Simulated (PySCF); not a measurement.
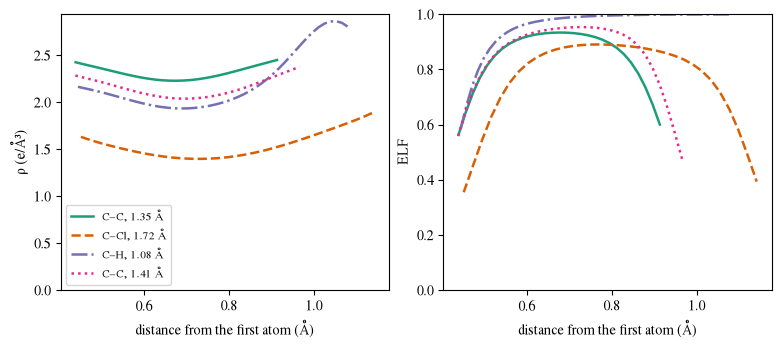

Figure. C$_{7}$H$_{8}$Cl (doublet). Electron density and ELF along straight lines between neighbouring atoms. The curves leave out the atomic cores.

Geometry: GFN2-xTB.

All numbers below come from PySCF 2.14.0, density-fitted response routines, UKS B3LYP, pcH-1 on C Cl H, non-relativistic, mean-field spin-orbit, GIAO.

The calculation's input:

```
{"job": {"kind": "epr", "basis": "pcH-1"}, "charge": 0, "multiplicity": 2}
C      2.268178    -0.348290    -0.280980
C      0.800660    -0.111837    -0.096963
C     -0.108908    -1.098255    -0.299159
C     -1.578195    -0.918199    -0.129521
C     -1.951456     0.461705     0.286444
C     -1.024977     1.428345     0.480476
C      0.343762     1.168126     0.296469
Cl     1.473479     2.441262     0.558914
H      2.664219     0.322196    -1.042170
H      2.458292    -1.374983    -0.581244
H      2.800479    -0.146819     0.647399
H      0.224252    -2.080377    -0.600980
H     -2.093657    -1.177281    -1.068496
H     -1.957832    -1.645296     0.606540
H     -3.000948     0.667744     0.429953
H     -1.324949     2.420903     0.781907
```

Launched as:

```sh
OMP_NUM_THREADS=1 python probes_run.py task.json out
```

> Compare the contacts.

C–C (1.35 Å): the density is about 2.2 e/Å³ at the midpoint; the ELF peaks at about 0.95 between the atoms (localised, covalent bonding).
C–Cl (1.72 Å): the density is about 1.5 e/Å³ at the midpoint; the ELF peaks at about 0.90 between the atoms: a shared electron pair.
C–H (1.08 Å): ρ at the midpoint is about 2.1 e/Å³; the ELF climbs to about 1 towards the hydrogen, as it does in any bond to H (an ordinary covalent bond to hydrogen).
C–C (1.41 Å): the density is about 2 e/Å³ at the midpoint; the ELF peaks at about 0.95 between the atoms (a covalent bond).

Run time: the PySCF run behind this (16 atoms in its input) took 1.8 min of wall time on one thread of Arm Neoverse V2, with a peak memory of 0.96 GiB. The host was shared with other jobs.
